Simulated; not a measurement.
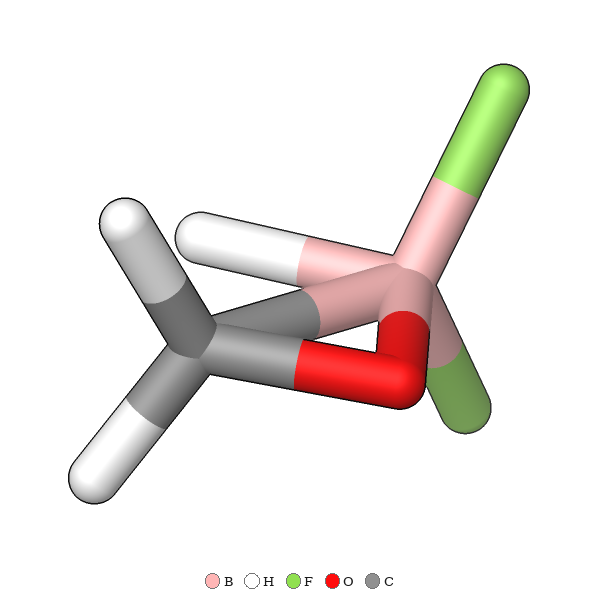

Starting geometry of the run.

Input:

```yaml
crystal:
  periodic: [false, false, false]
  atoms:
    - {symbol: B, position_ang: [-0.314565, -0.757304, 0.017770]}
    - {symbol: H, position_ang: [0.969856, -0.280930, -0.189955]}
    - {symbol: F, position_ang: [-0.584621, -1.466308, -1.154403]}
    - {symbol: F, position_ang: [-0.171011, -1.583501, 1.134198]}
    - {symbol: O, position_ang: [-1.041332, 0.363827, 0.206426]}
    - {symbol: C, position_ang: [0.139360, 0.918851, 0.022080]}
    - {symbol: H, position_ang: [0.335980, 1.450196, -0.932998]}
    - {symbol: H, position_ang: [0.666232, 1.355269, 0.896780]}
basis:
  gaussian: {orbitals: def2-TZVP}
hamiltonian: {xc: pbe0, dispersion: d4}
relax: {f_tol: 0.005, max_steps: 200}
```

Output (its end):

```
944 factors; their error is unknown
mean field -9241.83996347 eV, -339.6313543136 hartree, gradient 1.3e-5 eV, S^2 0.000000; 1 other end points of the search recorded, 0 dependent functions left out
the calculation of the forces begins
reference -9241.83999234 eV, -339.6313553742 hartree; 20, 20 occupied and 153, 153 virtual orbitals, 944 factors
Total energy: -9241.93233422 eV, -339.6347488759 hartree
Atom 0 at    -0.632151    -1.163027    -0.116106 Å, force    -0.001761     0.001997    -0.002548 eV/Å
Atom 1 at     1.249846     0.434687     0.511913 Å, force     0.000050    -0.000143     0.000014 eV/Å
Atom 2 at    -1.674325    -1.880638    -0.493712 Å, force     0.000109     0.000391     0.000588 eV/Å
Atom 3 at     0.382756    -1.798889     0.458280 Å, force     0.001107    -0.001396     0.001043 eV/Å
Atom 4 at    -0.639983     0.158346    -0.324703 Å, force     0.001455    -0.001921     0.000552 eV/Å
Atom 5 at     0.437318     0.998497     0.050262 Å, force    -0.000414     0.001407     0.001120 eV/Å
Atom 6 at     0.808727     1.506303    -0.840888 Å, force    -0.000594    -0.000423    -0.000541 eV/Å
Atom 7 at     0.067710     1.744820     0.754851 Å, force     0.000048     0.000088    -0.000228 eV/Å
Dipole moment:     0.296163     0.383806     0.079458 e Å
```

Time and hardware: the PBE0-D4/def2-TZVP run behind this (8 atoms in its input) took 94 s (wall time) on 4 threads (processor not recorded). The program was a development build.
